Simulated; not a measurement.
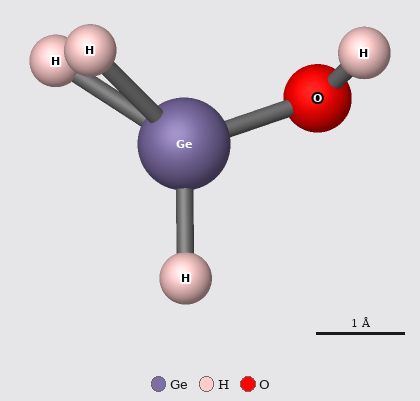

*The structure as given in the input (ball-and-stick view, seen at a tilt). Sticks mark near contacts.*

## GeH₄O: geometry relaxation

GeH₄O, computed with RKS PBE0/def2-SVP.

The input holds or restrains some coordinates. It belongs to a series of runs on one base structure; here: pulled along the bonds that form and break, towards end B.

The input
```yaml
crystal:
  periodic: [false, false, false]
  atoms:
    - { symbol: Ge, position_ang: [0.0, 0.0, 0.0] }
    - { symbol: H, position_ang: [1.0763, 0.0, 1.3798] }
    - { symbol: H, position_ang: [1.6596, 0.0, 0.5553] }
    - { symbol: H, position_ang: [-0.73, 1.2648, -0.5162] }
    - { symbol: O, position_ang: [-0.8337, -1.4443, -0.5894] }
    - { symbol: H, position_ang: [-1.2883, -1.91, 0.183] }
basis:
  gaussian: { orbitals: def2-SVP }
hamiltonian:
  xc: pbe0
relax:
  f_tol: 0.15
  max_steps: 25
  restrain:
    - { distance: [1, 2], at: 0.66, k: 30.0 }
    - { distance: [0, 1], at: 2.75, k: 30.0 }
    - { distance: [0, 2], at: 2.75, k: 30.0 }
output:
  orbitals: {}
```

Machine: 1 thread of Arm Neoverse V1, 24 GiB of memory available, shared host.

Launched with:
```bash
dft run input.yaml --threads 1 --pin off --max-ram 2048MiB --backend cpu --events-out ev --progress --plain --runs-dir out
```

Output
```
The last accepted step is kept in [file] (removed where the run ends without a failure and the disk answers)
Engine: dft, aarch64-unknown-linux-gnu
Functional definition: PBE0
  parameter a = 0.25
  parameter kappa = 0.804
  parameter beta = 0.06672455060314922
  exchange = (1 - a)*pbe_x(kappa = kappa, mu = beta*pi^2/3) + a*exact_x
  correlation = pbe_c(beta = beta)
701 factors; integrals over basis functions are off by at most 4.1e-4 eV
mean field evaluation 1: about -58604.7936 eV, gradient 4.5e1 eV
mean field evaluation 2: about -58591.5983 eV, gradient 9.2e1 eV
mean field evaluation 4: about -58608.2699 eV, gradient 3.7e0 eV
mean field evaluation 8: about -58608.3197 eV, gradient 4.1e-2 eV
mean field -58608.31972288 eV, -2153.8160236698 hartree, gradient 3.0e-5 eV, S^2 0.000000; 0 other end points of the search recorded, 0 dependent functions left out
the calculation of the forces begins
reference -58608.31974458 eV, -2153.8160244674 hartree; 22, 22 occupied and 44, 44 virtual orbitals, 701 factors
relax step   1: F+E_penalty+E_count = -58608.31972288 eV  Δ(F+E_penalty+E_count) = +0.000e0 eV  max|allowed force component| = 3.003e0 eV/Å  E_restraint = 31.83804111 eV  max|allowed force component, restraints' pulls added| = 4.502e1 eV/Å  Δτ_max = 0.0000 Å  (25 SCF iters, accepted)
  distance H 1 - H 2 = 1.0100 Å
  distance Ge 0 - H 1 = 1.7499 Å
  distance Ge 0 - H 2 = 1.7500 Å
these checks for a lower state are left out or cut short: starts, cluster_reference, orbital_swaps, neighbouring_geometries, increment
701 factors; integrals over basis functions are off by at most 2.6e-4 eV
mean field evaluation 16: about -58606.7938 eV, gradient 1.5e1 eV
mean field -58607.24615677 eV, -2153.7765708432 hartree, gradient 5.2e-5 eV, S^2 0.000000; 0 other end points of the search recorded, 0 dependent functions left out
[... from here on the field's lines of each further geometry are left out, up to the last ...]
relax step   2: F+E_penalty+E_count = -58607.24615677 eV  Δ(F+E_penalty+E_count) = +1.074e0 eV  max|allowed force component| = 3.639e0 eV/Å  E_restraint = 16.88599042 eV  max|allowed force component, restraints' pulls added| = 3.026e1 eV/Å  Δτ_max = 0.1950 Å  (33 SCF iters, accepted)
relax step   3: F+E_penalty+E_count = -58606.35837494 eV  Δ(F+E_penalty+E_count) = +8.878e-1 eV  max|allowed force component| = 3.818e0 eV/Å  E_restraint = 6.24932188 eV  max|allowed force component, restraints' pulls added| = 1.799e1 eV/Å  Δτ_max = 0.1949 Å  (40 SCF iters, accepted)
relax step   4: F+E_penalty+E_count = -58607.09984250 eV  Δ(F+E_penalty+E_count) = -7.415e-1 eV  max|allowed force component| = 5.116e0 eV/Å  E_restraint = 0.61462230 eV  max|allowed force component, restraints' pulls added| = 5.116e0 eV/Å  Δτ_max = 0.1962 Å  (49 SCF iters, accepted)
relax step   5: F+E_penalty+E_count = -58608.68561587 eV  Δ(F+E_penalty+E_count) = -1.586e0 eV  max|allowed force component| = 3.431e0 eV/Å  E_restraint = 0.00881974 eV  max|allowed force component, restraints' pulls added| = 3.448e0 eV/Å  Δτ_max = 0.1949 Å  (32 SCF iters, accepted)
relax step   6: F+E_penalty+E_count = -58609.95655609 eV  Δ(F+E_penalty+E_count) = -1.271e0 eV  max|allowed force component| = 2.020e0 eV/Å  E_restraint = 0.07870969 eV  max|allowed force component, restraints' pulls added| = 2.620e0 eV/Å  Δτ_max = 0.1916 Å  (30 SCF iters, accepted)
relax step   7: F+E_penalty+E_count = -58610.48341651 eV  Δ(F+E_penalty+E_count) = -5.269e-1 eV  max|allowed force component| = 2.329e0 eV/Å  E_restraint = 0.09685915 eV  max|allowed force component, restraints' pulls added| = 2.329e0 eV/Å  Δτ_max = 0.1950 Å  (30 SCF iters, accepted)
relax step   8: F+E_penalty+E_count = -58610.66350453 eV  Δ(F+E_penalty+E_count) = -1.801e-1 eV  max|allowed force component| = 1.791e0 eV/Å  E_restraint = 0.05390947 eV  max|allowed force component, restraints' pulls added| = 1.791e0 eV/Å  Δτ_max = 0.1633 Å  (28 SCF iters, accepted)
relax step   9: F+E_penalty+E_count = -58610.84535810 eV  Δ(F+E_penalty+E_count) = -1.819e-1 eV  max|allowed force component| = 1.582e0 eV/Å  E_restraint = 0.05142534 eV  max|allowed force component, restraints' pulls added| = 7.093e-1 eV/Å  Δτ_max = 0.2000 Å  (30 SCF iters, accepted)
relax step  10: F+E_penalty+E_count = -58610.94870883 eV  Δ(F+E_penalty+E_count) = -1.034e-1 eV  max|allowed force component| = 1.659e0 eV/Å  E_restraint = 0.05736528 eV  max|allowed force component, restraints' pulls added| = 5.233e-1 eV/Å  Δτ_max = 0.1910 Å  (30 SCF iters, accepted)
relax step  11: F+E_penalty+E_count = -58610.98536147 eV  Δ(F+E_penalty+E_count) = -3.665e-2 eV  max|allowed force component| = 1.572e0 eV/Å  E_restraint = 0.06089628 eV  max|allowed force component, restraints' pulls added| = 8.479e-1 eV/Å  Δτ_max = 0.1479 Å  (28 SCF iters, accepted)
relax step  12: F+E_penalty+E_count = -58611.03784870 eV  Δ(F+E_penalty+E_count) = -5.249e-2 eV  max|allowed force component| = 1.765e0 eV/Å  E_restraint = 0.05231759 eV  max|allowed force component, restraints' pulls added| = 3.119e-1 eV/Å  Δτ_max = 0.2000 Å  (27 SCF iters, accepted)
the calculation of the forces begins
reference -58611.04673502 eV, -2153.9162395176 hartree; 22, 22 occupied and 44, 44 virtual orbitals, 701 factors
relax step  13: F+E_penalty+E_count = -58611.04671287 eV  Δ(F+E_penalty+E_count) = -8.864e-3 eV  max|allowed force component| = 1.808e0 eV/Å  E_restraint = 0.05035275 eV  max|allowed force component, restraints' pulls added| = 1.404e-1 eV/Å  Δτ_max = 0.0902 Å  (24 SCF iters, accepted)
  distance H 1 - H 2 = 0.7179 Å
  distance Ge 0 - H 1 = 2.7493 Å
  distance Ge 0 - H 2 = 2.7522 Å
701 factors; integrals over basis functions are off by at most 2.9e-4 eV
mean field evaluation 96: about -58611.0414 eV, gradient 6.4e-2 eV
```

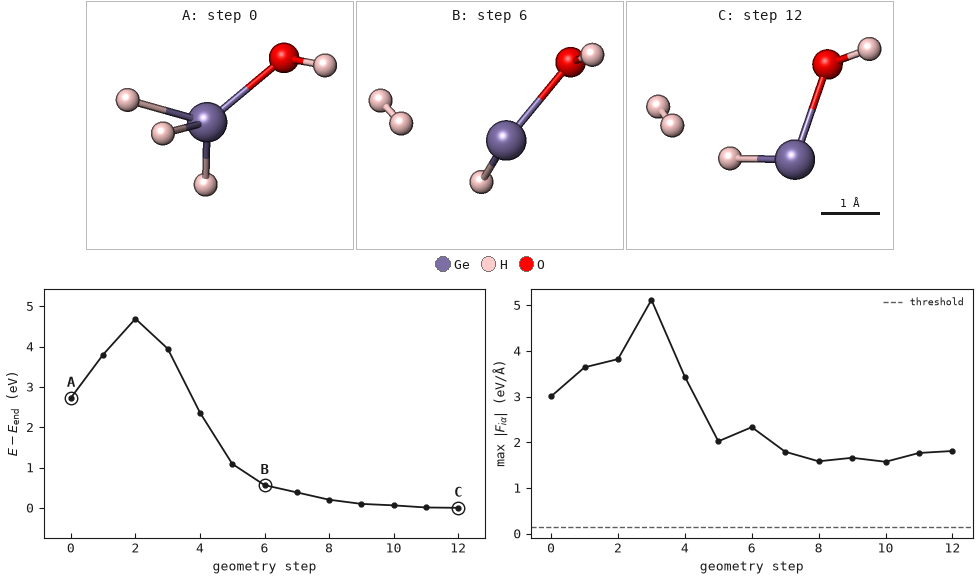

*Frames of the restrained relaxation (ball-and-stick view, seen at a tilt) above the curves, on which the letters mark them (the first geometry is step 0 here and step 1 in the log).*

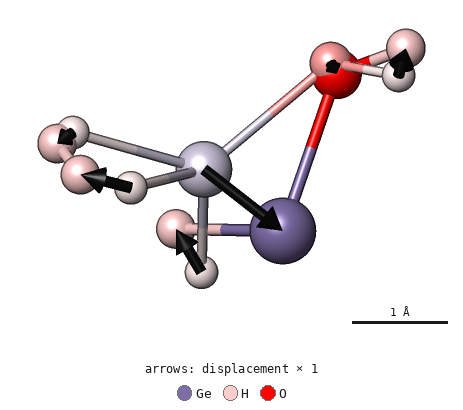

*Start (faint) and end (solid) with the displacements as black arrows, at true length (ball-and-stick view, seen at a tilt). The two geometries are laid on each other by the best rigid fit.*

Over 12 geometry steps the energy falls by 2.727 eV. Largest force component: 3 eV/Å at the start, 1.8 eV/Å at the end. The atom that moves furthest after the best rigid fit is Ge1 (1.06 Å). Largest moves by element: Ge 1.06 Å, H 0.56 Å, O 0.14 Å. Among the contacts that change: Ge1–H2 1.750 → 2.749 Å, H2–H3 1.010 → 0.718 Å, Ge1–H4 1.549 → 1.609 Å, O5–H6 1.010 → 0.967 Å. New bonds form: H2–H3 (1.01 → 0.72 Å). Bonds break: Ge1–H2 (1.75 → 2.75 Å), Ge1–H3 (1.75 → 2.75 Å). Among the angles that change: H4–Ge1–O5 109.5° → 92.6°. (Atoms are counted from 1 in the order of the input.)

```
mean field -58611.04671287 eV, -2153.9162387035 hartree, gradient 8.9e-5 eV, S^2 0.000000; 1 other end points of the search recorded, 0 dependent functions left out
the calculation of the forces begins
reference -58611.04673502 eV, -2153.9162395176 hartree; 22, 22 occupied and 44, 44 virtual orbitals, 701 factors
Total energy: -58611.04673502 eV, -2153.9162395176 hartree
Atom 0 at    -0.959693     0.121755     0.415379 Å, force     0.049759     0.042320    -0.139843 eV/Å
Atom 1 at     1.606684     0.071996     1.400200 Å, force    -0.452885    -0.151100     1.794314 eV/Å
Atom 2 at     1.777222     0.127708     0.705087 Å, force     0.451165     0.158264    -1.807693 eV/Å
Atom 3 at    -0.293611     1.034265    -0.730348 Å, force    -0.041587    -0.060780     0.122569 eV/Å
Atom 4 at    -0.938338    -1.341874    -0.622156 Å, force    -0.037704    -0.075752     0.068256 eV/Å
Atom 5 at    -1.308364    -2.103349    -0.155662 Å, force     0.031252     0.087048    -0.037603 eV/Å
Dipole moment:    -0.052466    -0.121026     0.264453 e Å
```

Trajectory as extended XYZ (Å, eV, eV/Å), 13 frames, from step=1 to step=13
```
6
Properties=species:S:1:pos:R:3:forces:R:3 step=1 energy=-58608.31972
Ge    0.0000    0.0000    0.0000    1.8786   0.9588   1.3423
H     1.0763    0.0000    1.3798   -2.8138  -0.0402   0.9284
H     1.6596    0.0000    0.5553   -0.0789  -0.0422  -3.0029
H    -0.7300    1.2648   -0.5162    0.7451  -0.2747   0.5402
O    -0.8337   -1.4443   -0.5894   -0.5850  -1.5536   1.7954
H    -1.2883   -1.9100    0.1830    0.8541   0.9520  -1.6035
6
Properties=species:S:1:pos:R:3:forces:R:3 step=2 energy=-58607.24616
Ge   -0.1589    0.0138   -0.1121    3.6393   0.7498   2.6396
H     1.1688   -0.0001    1.4323   -1.7117   0.0144  -0.8724
H     1.7398   -0.0001    0.6248   -1.3048   0.0205  -1.3563
H    -0.7334    1.2725   -0.5185   -0.0956   1.4206  -0.0621
O    -0.8462   -1.4685   -0.5927   -0.9545  -2.7544   0.7310
H    -1.2862   -1.9071    0.1788    0.4273   0.5492  -1.0798
6
Properties=species:S:1:pos:R:3:forces:R:3 step=3 energy=-58606.35838
Ge   -0.3183    0.0245   -0.2239    2.5934   0.5813   2.5750
H     1.2880   -0.0020    1.4517   -0.3924   0.0337  -1.4165
H     1.7992   -0.0019    0.7303   -1.1379   0.0266   0.0758
H    -0.7418    1.2985   -0.5246   -0.3250   3.0405  -0.5065
O    -0.8568   -1.5023   -0.5955   -0.7529  -3.8185  -0.3819
H    -1.2864   -1.9064    0.1745    0.0148   0.1364  -0.3459
6
Properties=species:S:1:pos:R:3:forces:R:3 step=4 energy=-58607.09984
Ge   -0.4879    0.0466   -0.3199    4.3789  -2.2060   4.9825
H     1.4291   -0.0038    1.4512    0.0113   0.0131   1.1879
H     1.8512   -0.0042    0.8588    1.2928   0.0018  -0.3912
H    -0.7469    1.3785   -0.5413   -3.1188   5.1161  -3.3077
O    -0.8658   -1.5862   -0.6103   -2.4145  -2.4425  -3.1481
H    -1.2958   -1.9204    0.1740   -0.1498  -0.4825   0.6767
6
Properties=species:S:1:pos:R:3:forces:R:3 step=5 energy=-58608.68562
Ge   -0.5087    0.0651   -0.2773    1.8448  -2.1001   3.4313
H     1.5677   -0.0055    1.5190   -1.5524   0.0114   2.9497
H     1.9553   -0.0063    0.9566    2.3525  -0.0054  -2.5105
H    -0.8535    1.4864   -0.6635   -1.6355   1.4827  -2.4070
O    -0.9810   -1.6593   -0.6934   -1.3683   0.7243  -1.4129
H    -1.2959   -1.9698    0.1712    0.3589  -0.1130  -0.0506
6
Properties=species:S:1:pos:R:3:forces:R:3 step=6 energy=-58609.95656
Ge   -0.5435    0.0392   -0.0953   -0.1303  -0.0491   1.4811
H     1.6672   -0.0064    1.5935   -0.9451   0.0102   2.0198
H     2.0335   -0.0074    0.9919    1.5584   0.0013  -1.7915
H    -0.9275    1.4583   -0.8380   -0.2342  -0.7317  -1.0320
O    -1.0966   -1.5758   -0.7651   -0.6826   0.6096   0.6701
H    -1.2492   -1.9974    0.1255    0.4337   0.1597  -1.3476
6
Properties=species:S:1:pos:R:3:forces:R:3 step=7 energy=-58610.48342
Ge   -0.5954    0.0532    0.0922   -0.7915   0.8160  -0.2284
H     1.7200   -0.0120    1.6314   -0.5032  -0.0097   1.3719
H     2.0476   -0.0062    0.9889    1.0160   0.0154  -1.2564
H    -0.9316    1.3391   -0.9753    0.2417  -1.0721   0.1824
O    -1.1760   -1.4330   -0.7794    0.0377  -0.6966   2.2599
H    -1.1807   -2.0306    0.0547   -0.0008   0.9470  -2.3294
6
Properties=species:S:1:pos:R:3:forces:R:3 step=8 energy=-58610.66350
Ge   -0.5748    0.0589    0.1509   -0.7688   0.7980  -0.3249
H     1.7358    0.0125    1.6469   -0.5000  -0.0041   1.4880
H     2.0530    0.0146    1.0022    1.0786   0.0124  -1.3561
H    -0.9053    1.1904   -1.0007    0.1915  -0.4250   0.2368
O    -1.2923   -1.3241   -0.7436    0.5825  -1.4808   1.7474
H    -1.1326   -2.0418   -0.0431   -0.5837   1.0997  -1.7912
6
Properties=species:S:1:pos:R:3:forces:R:3 step=9 energy=-58610.84536
Ge   -0.6557    0.1396    0.2707   -0.8022  -0.6991   0.0696
H     1.7475    0.0288    1.6101   -0.5412  -0.1474   1.5823
H     2.0202    0.0900    0.9494    0.9563   0.1480  -1.5713
H    -0.7581    1.1179   -0.9809    0.0807  -0.0052  -0.2124
O    -1.2292   -1.3135   -0.6670    0.2881   0.0716   0.2043
H    -1.2409   -2.1522   -0.1699    0.0182   0.6321  -0.0724
6
Properties=species:S:1:pos:R:3:forces:R:3 step=10 energy=-58610.94871
Ge   -0.7963    0.1559    0.3990   -0.4824  -0.5033  -0.4965
H     1.7124    0.0429    1.5384   -0.5048  -0.1022   1.5943
H     1.9299    0.0887    0.8540    0.6664   0.1128  -1.6591
H    -0.6183    1.0336   -0.9309    0.2147   0.1483   0.1847
O    -1.0461   -1.2992   -0.6595   -0.0849  -0.0537   0.3954
H    -1.2976   -2.1115   -0.1884    0.1910   0.3981  -0.0189
6
Properties=species:S:1:pos:R:3:forces:R:3 step=11 energy=-58610.98536
Ge   -0.8731    0.1310    0.3796   -0.1219   0.2459  -0.5028
H     1.6482    0.0334    1.4873   -0.4659   0.0045   1.5057
H     1.8551    0.0329    0.7952    0.5668   0.0124  -1.5718
H    -0.5242    1.1238   -0.8816   -0.0365  -0.3153   0.4201
O    -1.0310   -1.3198   -0.6801   -0.0074  -0.6148   0.8479
H    -1.1912   -2.0907   -0.0879    0.0649   0.6673  -0.6991
6
Properties=species:S:1:pos:R:3:forces:R:3 step=12 energy=-58611.03785
Ge   -0.9366    0.1260    0.4187    0.0452   0.1118  -0.3206
H     1.6211    0.0763    1.4260   -0.4642  -0.0221   1.7284
H     1.7999    0.0835    0.7297    0.4802   0.0350  -1.7647
H    -0.3647    1.0574   -0.7809   -0.0581  -0.1386   0.2826
O    -0.9549   -1.3293   -0.6340   -0.0996  -0.2359   0.2264
H    -1.2809   -2.1034   -0.1470    0.0964   0.2497  -0.1521
6
Properties=species:S:1:pos:R:3:forces:R:3 step=13 energy=-58611.04671
Ge   -0.9597    0.1218    0.4154    0.0498   0.0423  -0.1398
H     1.6067    0.0720    1.4002   -0.4529  -0.1511   1.7943
H     1.7772    0.1277    0.7051    0.4512   0.1583  -1.8077
H    -0.2936    1.0343   -0.7303   -0.0416  -0.0608   0.1226
O    -0.9383   -1.3419   -0.6222   -0.0377  -0.0758   0.0683
H    -1.3084   -2.1033   -0.1557    0.0313   0.0870  -0.0376
```

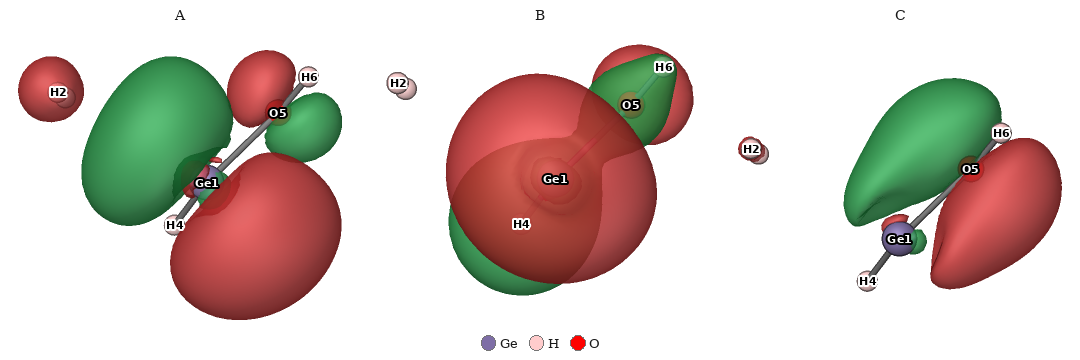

*Three frontier orbitals at ±0.1 Å⁻³ᐟ² (green and red are the two phases).*

C is the HOMO−1 (−9.30 eV). B is the HOMO (−6.58 eV). Its weight (Hirshfeld) is mainly on Ge1 (65 %), H4 (20 %) and O5 (15 %). A is the LUMO (−1.81 eV). By Hirshfeld shares it lies mainly on Ge1 (80 %) and O5 (10 %). The HOMO–LUMO gap is 4.77 eV between the orbital energies.

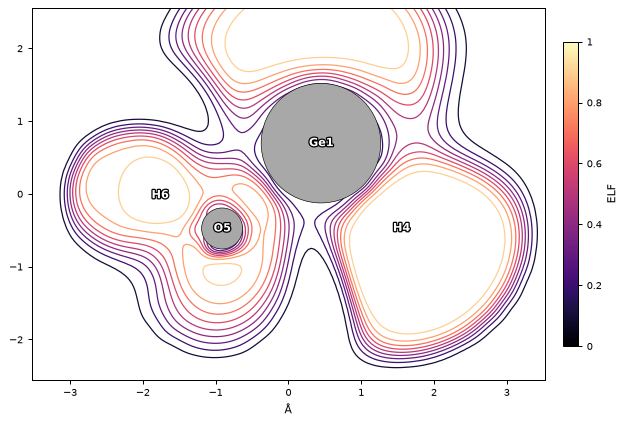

*ELF on the plane of atoms Ge1, O5 and H6. Grey discs, where drawn, cover atomic cores.*

The section cuts through Ge, H and O sites. Ge–O (1.79 Å): the ELF peaks at about 0.85 in the valence shell of O, 0.6 Å from its nucleus, and is about 0.30 at the midpoint. Ge–H (1.61 Å): the ELF climbs to about 1 towards the hydrogen.

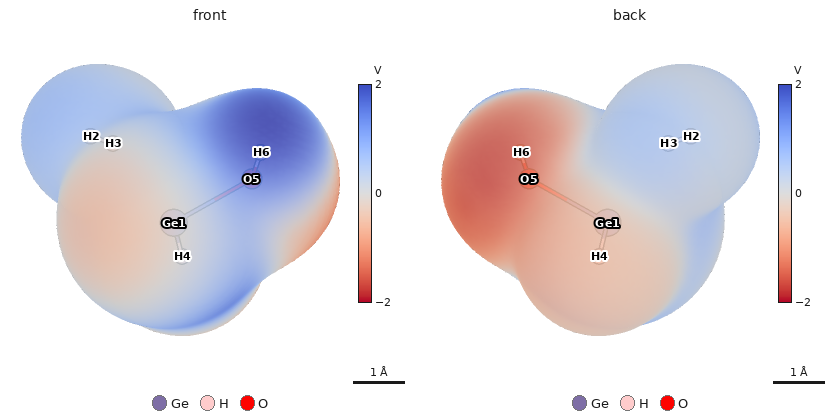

*The electrostatic potential painted on the density surface at 0.001 e/bohr³, seen at a tilt and from behind; red is negative and blue positive.*

A positive charge is drawn to the negative regions and a negative charge to the positive ones.

Summary

```json
{"quantity": "outcome", "value": "converged under the restraints of the input"}
{"quantity": "total energy", "value": "−58611.0467 eV"}
{"quantity": "mean-field energy", "value": "−58611.0467 eV"}
{"quantity": "largest force (length of the vector) at the end, held atoms and coordinates included", "value": "1.870 eV/Å"}
{"quantity": "wall time", "value": "26 s"}
{"quantity": "peak memory", "value": "0.12 GiB"}
```
